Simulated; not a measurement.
## Single-point calculation of Pt

System: Pt (Fm-3m, 4 atoms in the cell).
Method: DFT, PBEsol, PAW with the program's default frozen-core files, scalar-relativistic, no spin polarisation.

The structure was built on a prototype by a generator; it need not be a known phase. It belongs to a series of runs on one base structure; here: holes in Pt by PAW files. Figures and captions count atoms from 1; the log counts them from 0 in places.

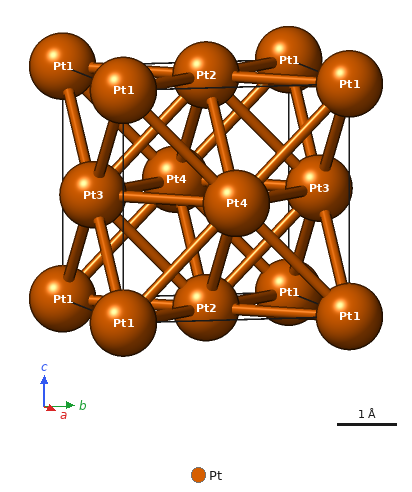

*The input geometry (ball-and-stick view of the cell of the calculation, seen slightly off an axis; atoms are numbered from 1 in the order of the input).*

Near neighbours in the crystal (not all of them lie inside the picture): Pt has 12 Pt at 2.81 Å.

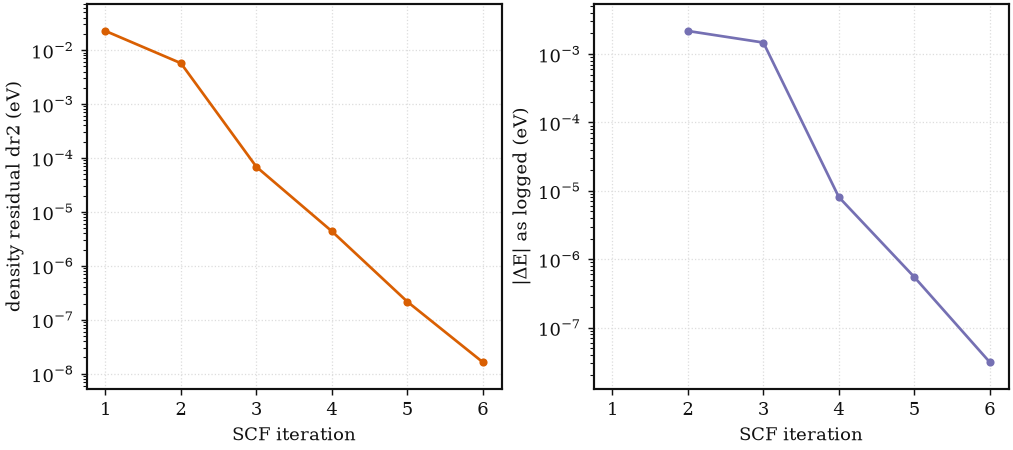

*Convergence of the self-consistent field: density residual dr2 and size of the energy change against the SCF iteration.*

The residual falls at every step.

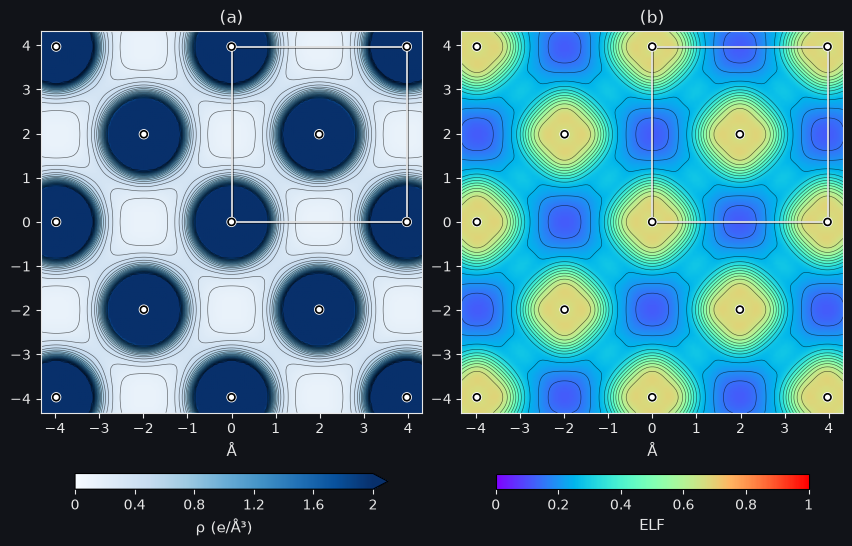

*(a) valence pseudo-density; (b) ELF on the (100) plane of the conventional cell. Circles mark the nuclei in the plane (Pt).*

The section cuts through Pt sites. Pt–Pt (2.81 Å): ρ is about 0.36 e/Å³ halfway; the ELF is about 0.30 at the midpoint (no shared electron pair). Away from the nuclei the density in this plane falls to 0.13 e/Å³ at its lowest. The strong features right at Pt lie inside the PAW spheres (semicore, d or f shells) and say nothing about bonding. Core electrons are frozen (PAW), so the fields are smoothed inside the atomic spheres.

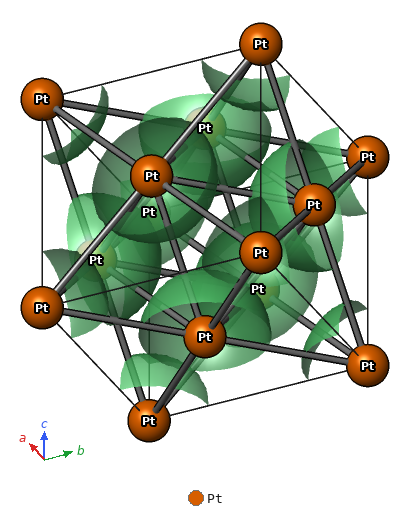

*Isosurface of the valence pseudo-density at 0.6 e/Å³ (green), seen at an oblique angle. Sticks mark near contacts. The outline is the cell set on symmetry axes.*

At this value the density breaks into separate islands; it holds about 80 % of the electrons treated as valence (semicore included). It is pinched off along the Pt–Pt (2.81 Å) contacts. On the grid the lowest density along these lines, outside the cores, is 0.36 e/Å³ (Pt–Pt, 2.81 Å).

These pictures come from the run below.

### Input
```yaml
crystal:
  lattice:
    - [3.9715481022, 0.0, 0.0]
    - [0.0, 3.9715481022, 0.0]
    - [0.0, 0.0, 3.9715481022]
  atoms:
    - { symbol: Pt, position: [0.0, 0.0, 0.0] }
    - { symbol: Pt, position: [0.5, 0.5, 0.0] }
    - { symbol: Pt, position: [0.5, 0.0, 0.5] }
    - { symbol: Pt, position: [0.0, 0.5, 0.5] }
kpoints:
  mp_grid: { grid: [7, 7, 7] }
scf:
  occupations: { method: fermi_dirac, width: 0.0816 }
hamiltonian:
  xc: pbesol
  pseudopotentials: { kind: paw }
output:
  forces: true
  stress: true
  eigenvalues: true
  core_levels:
    shells: { Pt: ["4d"] }
    counted_from: fermi_level
    add_spin: false
  write_density: true
  write_potential: true
  elf: true
  volumetric_format: npy
```

Run as:
```bash
dft run input.yaml --threads 1 --pin off --max-ram 2560MiB --backend cpu --events-out ev --progress --plain --runs-dir out
```

### The program's output
```
Engine: dft, x86_64-unknown-linux-gnu
Pseudopotentials: kind: paw
Pseudopotential: Pt, paw, valence charge 18, recommended cutoff 420 eV (normal), Pt.paw
Functional definition: PBEsol
  exchange = pbesol_x
  correlation = pbesol_c
Crystal: 4 atoms, lattice volume = 62.644 Å³
Basis set: ecut = 420 eV, 1237 PW (Γ), exchange–correlation on 54×54×54 points (8 copies of the dense FFT grid, shifted against one another)
Bands: 44, of which v1, the nominal top of the filled ones, is band 36 counted from 1 (35 counted from 0)
Symmetry: 192 space group operations
Space group: Fm-3m (ITA 225), of the structure as read, at distance tolerance 4.0e-5 Å
k-points: 20 of 343
Non-local potential: Pt, projectors of the file, l = 0: 3, l = 1: 2, l = 2: 2, l = 3: 1
PAW form: soft (Blöchl's): semilocal exchange-correlation on the pseudo side does not see the compensation charge
PAW frozen core: Pt, regenerated for the run's functional, and the local potential with it (the file was generated under x = pbe(κ = 0.804, μ = 0.2195149727645171), c = pbe(β = 0.06672455060314922))
PAW one-centre angular grid: Pt, 590 points (default); XC on 64 Gauss nodes
Initial density: superposition of atomic densities (neutral atoms: chi_scale 0, normalization atom), corrected by the library's trained network
Initial wavefunctions: pseudopotential atomic-orbital guess
Functional: x = pbesol(κ = 0.804, μ = 0.12345679012345678), c = pbesol(β = 0.046)
SCF iter   1: F=—  HF=-49535.306441 eV  |F-HF|=—  |Δ(HF+E_count)|=         —  Δρ=7.09e-3  dr2=2.26e-2  ethr=1.77e-3  ⟨swp⟩=5.5  Hψ=2930  notcnv=0  defer=12
preconditioner: auto → Kerker (q_TF=auto, 2.792 Å⁻¹)  [metal: Δε(μ)=0.011 eV  Ē_g=8.866 eV  σ=0.082 eV  W_gap=0.03  n_scr=26 (ndim 8)  ℏωp=29.7 eV  f_vac=0.000  D(μ)=7.15/eV (n_scr^D=92)]
SCF iter   2: F=—  HF=-49535.304273 eV  |F-HF|=—  |Δ(HF+E_count)|=   2.17e-3  Δρ=3.62e-3  dr2=5.71e-3  ethr=3.13e-5  ⟨swp⟩=2.0  Hψ=1284  notcnv=0  defer=14
SCF iter   3: F=—  HF=-49535.302802 eV  |F-HF|=—  |Δ(HF+E_count)|=   1.47e-3  Δρ=4.42e-4  dr2=6.85e-5  ethr=7.92e-6  ⟨swp⟩=2.0  Hψ=1219  notcnv=0  defer=14
SCF iter   4: F=—  HF=-49535.302794 eV  |F-HF|=—  |Δ(HF+E_count)|=   8.10e-6  Δρ=8.74e-5  dr2=4.38e-6  ethr=9.51e-8  ⟨swp⟩=1.6  Hψ=1087  notcnv=0  defer=14
SCF iter   5: F=—  HF=-49535.302793 eV  |F-HF|=—  |Δ(HF+E_count)|=   5.49e-7  Δρ=2.59e-5  dr2=2.17e-7  ethr=6.08e-9  ⟨swp⟩=2.0  Hψ=1483  notcnv=0  defer=14
SCF iter   6: F=-49535.302793 eV  HF=-49535.302793 eV  |F-HF|=4.31e-9  |Δ(HF+E_count)|=   3.13e-8  Δρ=6.12e-6  dr2=1.64e-8  ethr=1.39e-10  ⟨swp⟩=10.7  Hψ=5112  notcnv=0
SCF 1 converged in 6 iterations: F = -49535.302793 eV  dr2 = 1.64e-8
  greatest PAW one-centre occupation: 1.000 electrons in one spin orbital (limit 2), on the Pt atom at site 3 (counted from 0), in its partial waves of l = 0
── core hole 1/1: 4d of Pt 0 ──
── 4d of Pt 0: 308.527 eV over the cell without the hole, in 8 iterations ──
SCF converged after 6 iterations
Free energy (F): -49535.302793 eV
Harris-Foulkes:  -49535.302793 eV  (|F-HF|=4.31e-9)
Internal energy: -49535.149032 eV  (E = F + TS)
E sigma→0 (E₀):  -49535.225913 eV
Entropy (-TS):   -0.153761 eV (-38.440 meV/atom)
Fermi energy:    22.090204 eV
--- Per-component energies (eV) ---
  E_band       = -597.008224
  E_kinetic    = 2546.175936
  E_local      = -6051.669985  (includes V_loc(G=0)·N_el)
  E_nonlocal   = 811.917500
  E_hartree    = 2233.280377
  E_xc         = -1039.285760
  E_vxc        = -1206.893872  (∫ρ·V_xc dr)
  E_paw        = -37264.792463  (= ΣΔE_a)
  E_vpaw       = -1163.091676  (= ΣTr[D̂ρ^β])
  E_aug_tail   = 0.000781  (compensation charges beyond the density's cutoff)
  E_ewald      = -10771.923342
  E_core_change = 1.147925  (= ΣΔE_core)
  E_smearing   = -0.153761  (= −TS)
  E_closure    = 0.000000  (closes the sum)
  Σ components = -49535.302793   (vs F -49535.302793, Δ=0.00e0)
--- Forces (eV/Å), atoms counted from 1 ---
  atom   1  Pt     0.00000000    -0.00000000    -0.00000000
  atom   2  Pt     0.00000000    -0.00000000     0.00000000
  atom   3  Pt     0.00000000    -0.00000000     0.00000000
  atom   4  Pt     0.00000000    -0.00000000    -0.00000000
  max |Σ_I F_I| component: 8.60e-29 eV/Å
--- Stress (GPa, compression-positive) ---
      -10.267207      -0.000000       0.000000
       -0.000000     -10.267207       0.000000
       -0.000000       0.000000     -10.267207
  P = ⅓ Tr σ = -10.2672 GPa (-102.672 kbar)
--- Band table (eV; the first three rows and the last of 20) ---
  k-point 0: bands = ["-76.3405", "-76.3039", "-76.3039", "-76.3039", "-30.7015", "-30.7015", "-30.7015", "-30.4670", "-30.4670", "-30.4670", "-30.4670", "-30.4670", "-30.4670", "-30.3109", "-30.3109", "-30.3109", "12.1892", "15.3646", "15.3646", "15.3646", "15.8020", "15.8020", "15.8020", "18.4892", "18.4892", "18.4892", "20.5449", "20.5449", "22.0949", "22.0949", "22.0949", "22.5379", "22.5379", "22.5379", "22.5379", "22.5379", "22.5379", "23.8487", "23.8487", "23.8487", "30.5168", "30.5168", "30.5168", "33.2799"]
  k-point 1: bands = ["-76.3387", "-76.3057", "-76.3039", "-76.3039", "-30.6901", "-30.6901", "-30.6831", "-30.4788", "-30.4788", "-30.4676", "-30.4676", "-30.4594", "-30.4594", "-30.3311", "-30.3187", "-30.3187", "12.4540", "15.4552", "15.5568", "15.5568", "15.9096", "15.9648", "15.9648", "18.3201", "18.6239", "18.6239", "20.3579", "20.6138", "21.2605", "21.2605", "21.8122", "21.8122", "22.0087", "22.2071", "22.2071", "22.5385", "22.5385", "22.6166", "25.2726", "25.2726", "30.0457", "30.0457", "32.1735", "33.0368"]
  k-point 2: bands = ["-76.3336", "-76.3108", "-76.3039", "-76.3039", "-30.6578", "-30.6578", "-30.6308", "-30.5116", "-30.5116", "-30.4687", "-30.4687", "-30.4378", "-30.4378", "-30.3873", "-30.3405", "-30.3405", "13.2132", "15.6010", "16.0688", "16.0688", "16.2217", "16.4500", "16.4500", "17.8739", "19.0220", "19.0220", "19.6943", "19.6943", "19.8741", "20.6113", "20.8104", "21.0764", "21.0764", "21.4153", "21.4153", "21.7735", "22.5399", "22.5399", "27.2530", "27.2530", "29.3295", "29.3295", "32.2657", "32.2657"]
  k-point 19: bands = ["-76.3143", "-76.3125", "-76.3125", "-76.3125", "-30.7140", "-30.7140", "-30.7140", "-30.7027", "-30.3841", "-30.3841", "-30.3841", "-30.3762", "-30.3762", "-30.3762", "-30.3685", "-30.3685", "15.0732", "15.2379", "15.2379", "15.2379", "18.3148", "18.3148", "18.3148", "18.4900", "18.4900", "18.5775", "18.5775", "18.5775", "20.5682", "20.5682", "20.5682", "20.8127", "21.9408", "21.9408", "22.1296", "22.1296", "22.1296", "23.1709", "23.1709", "23.1709", "27.7072", "27.7072", "27.7072", "28.7749"]
--- Core levels from the Fermi level (as output.core_levels.counted_from types it; a hole's nearest image at 4.0 Å) ---
  the holes have no spin, as output.core_levels.add_spin types it
  atom         alike  shell      binding/eV   shift/eV difference/eV images/eV   SCF
  Pt 0             4     4d         308.527     +0.000       308.527         –     8
  the dataset of Pt with a 4d hole: scattering error 0.004 eV; free atom: scalar-relativistic, large and small components
  the two lines of Pt's 4d: 4d3/2 +10.119 eV and 4d5/2 -6.746 eV off its levels, 2 : 3 in strength
```

### File rho_z.tsv
```
# z_ang	rho[e/angstrom^3]
# format = dft-planar-average/11
# lattice	3.971548102	0.000000000	0.000000000
# lattice	0.000000000	3.971548102	0.000000000
# lattice	0.000000000	0.000000000	3.971548102
# sites	4
# site	78	0.000000000	0.000000000	0.000000000
# site	78	1.985774051	1.985774051	0.000000000
# site	78	1.985774051	0.000000000	1.985774051
# site	78	0.000000000	1.985774051	1.985774051
0.000000	2.009703e0
0.147094	1.901644e0
0.294189	1.615068e0
0.441283	1.235859e0
0.588377	8.646559e-1
0.735472	5.877622e-1
0.882566	4.449513e-1
1.029661	4.194231e-1
1.176755	4.996653e-1
1.323849	7.104865e-1
1.470944	1.043133e0
1.618038	1.430808e0
1.765132	1.775936e0
1.912227	1.982007e0
2.059321	1.982007e0
2.206416	1.775936e0
2.353510	1.430808e0
2.500604	1.043133e0
2.647699	7.104865e-1
2.794793	4.996653e-1
2.941887	4.194231e-1
3.088982	4.449513e-1
3.236076	5.877622e-1
3.383171	8.646559e-1
3.530265	1.235859e0
3.677359	1.615068e0
3.824454	1.901644e0
```

### File v_z.tsv
```
# z_ang	v_es[eV]	v_tot[eV]
# format = dft-planar-average/11
# xc	pbesol
# density_cutoff_ev	1680
# datasets	Pt=:simpson_from_first_knot:soft:shift=-937721
# lattice	3.971548102	0.000000000	0.000000000
# lattice	0.000000000	3.971548102	0.000000000
# lattice	0.000000000	0.000000000	3.971548102
# sites	4
# site	78	0.000000000	0.000000000	0.000000000
# site	78	1.985774051	1.985774051	0.000000000
# site	78	1.985774051	0.000000000	1.985774051
# site	78	0.000000000	1.985774051	1.985774051
0.000000	2.389603e0	-1.339319e1
0.147094	3.155798e0	-1.243743e1
0.294189	5.369735e0	-9.675726e0
0.441283	8.746712e0	-5.483114e0
0.588377	1.276571e1	-5.508492e-1
0.735472	1.659933e1	4.091110e0
0.882566	1.921538e1	7.236717e0
1.029661	1.978731e1	7.923993e0
1.176755	1.812185e1	5.922756e0
1.323849	1.476921e1	1.881775e0
1.470944	1.071988e1	-3.052723e0
1.618038	6.939200e0	-7.722850e0
1.765132	4.094477e0	-1.126607e1
1.912227	2.582331e0	-1.315285e1
2.059321	2.582331e0	-1.315285e1
2.206416	4.094477e0	-1.126607e1
2.353510	6.939200e0	-7.722850e0
2.500604	1.071988e1	-3.052723e0
2.647699	1.476921e1	1.881775e0
2.794793	1.812185e1	5.922756e0
2.941887	1.978731e1	7.923993e0
3.088982	1.921538e1	7.236717e0
3.236076	1.659933e1	4.091110e0
3.383171	1.276571e1	-5.508492e-1
3.530265	8.746712e0	-5.483114e0
3.677359	5.369735e0	-9.675726e0
3.824454	3.155798e0	-1.243743e1
```

### Key numbers

| quantity | value |
| --- | --- |
| outcome | converged |
| space group (tolerance 0.01 Å) | Fm-3m (225) |
| electrons treated | 72 |
| free energy | −49535.3028 eV |
| Fermi energy | 22.090 eV |
| pressure | −10.27 GPa |
| largest force (length of the vector) | under 0.001 eV/Å |
| hardware | 1 thread of Intel Xeon (Granite Rapids), 64 GiB of memory available, shared host |
| wall time | 3.5 s |
| peak memory | 0.42 GiB |

### Remarks

Spin–orbit coupling is left out, which matters for Pt. The cell is under a tension of 10.3 GPa at this level, so it is not at its equilibrium volume.
